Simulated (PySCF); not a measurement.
## Electronic structure of C4H13NOSi in real space

Input file:

```
{"job": {"kind": "uv", "xc": "PBE0", "basis": "def2-SVPD", "nstates": 6, "ntriplets": 2}, "charge": 0, "multiplicity": 1}
C      2.305482    -1.481842     0.402996
C      1.835911    -0.033794     0.354637
O      0.997735     0.160926    -0.752142
Si    -0.429692     0.922016    -0.870069
N     -0.242110     2.591791    -0.453351
C     -1.763980     0.273307     0.326119
C     -2.099028    -1.196438     0.095817
H      2.778404    -1.748244    -0.538729
H      1.457546    -2.143669     0.561632
H      3.018101    -1.617019     1.212555
H      2.697612     0.637531     0.249867
H      1.317126     0.222536     1.283796
H     -0.701474     0.591000    -2.268110
H     -1.055288     3.184758    -0.433674
H      0.529088     3.092405    -0.866551
H     -1.426656     0.400017     1.357527
H     -2.678519     0.859556     0.231247
H     -1.202966    -1.808953     0.165621
H     -2.817274    -1.555790     0.832179
H     -2.525167    -1.339416    -0.894402
```

Command:

```sh
OMP_NUM_THREADS=1 python probes_run.py task.json out
```

Geometry: GFN2-xTB.

Level of theory: PBE0/def2-SVPD, SCF density, gas phase in PySCF 2.14.0.

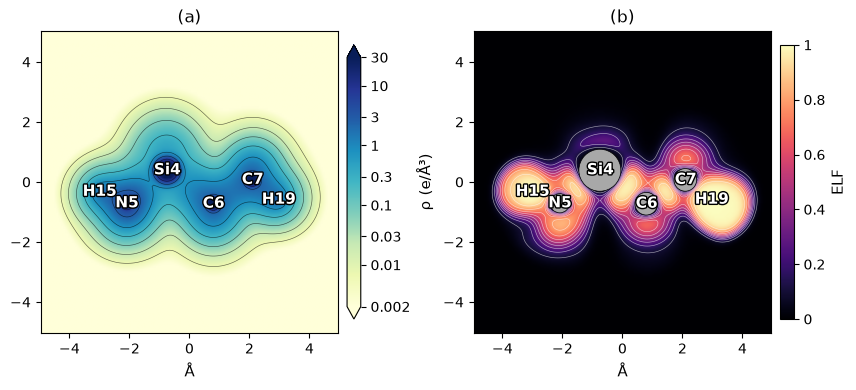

Figure 1. (a) electron density; (b) ELF on the plane of atoms N5, Si4 and C6. Grey discs cover the atomic cores in the ELF map.

Q: Interpret the plot.

A:
- The section cuts through Si, N, C and H sites.
- C–C (1.52 Å): the density is about 1.6 e/Å³ at the midpoint; the ELF peaks at about 0.95 between the atoms (a shared electron pair).
- Si–N (1.73 Å): ρ is about 1.1 e/Å³ halfway; the ELF peaks at about 0.95 between the atoms, as expected for a shared but strongly polarised pair.
- C–Si (1.91 Å): ρ at the midpoint is about 0.95 e/Å³; the ELF peaks at about 0.95 between the atoms, as expected for a shared electron pair.
- N–H (1.01 Å): the density is about 2.8 e/Å³ at the midpoint; the ELF climbs to about 1 towards the hydrogen, as it does in any bond to H (an ordinary covalent bond to hydrogen).
- C–H (1.09 Å): ρ is about 1.9 e/Å³ halfway; the ELF climbs to about 1 towards the hydrogen: a covalent bond by its length.

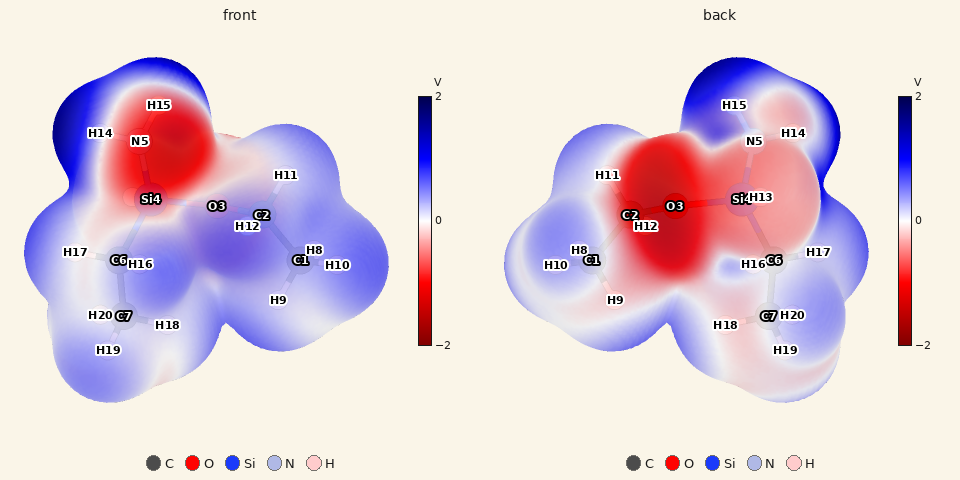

Figure 2. The molecular electrostatic potential painted on the density surface at 0.002 e/bohr³, seen from the front and from behind; red is negative and blue positive.

Q: Which sites attract a positive test charge, and which a negative one?

A: A positive charge is drawn to the negative regions and a negative charge to the positive ones. The most negative region (about −1.4 V) lies over O3, the most positive (about +1.6 V) over H14 and H15. O3 is a likely acceptor of a hydrogen bond.

Time and hardware: the TDDFT PBE0/def2-SVPD run behind this (20 atoms in its input) needed 66 s of wall time on one thread of Intel Xeon Platinum 8488C, with a peak memory of 1 GiB. The host was shared, so the time is rough.
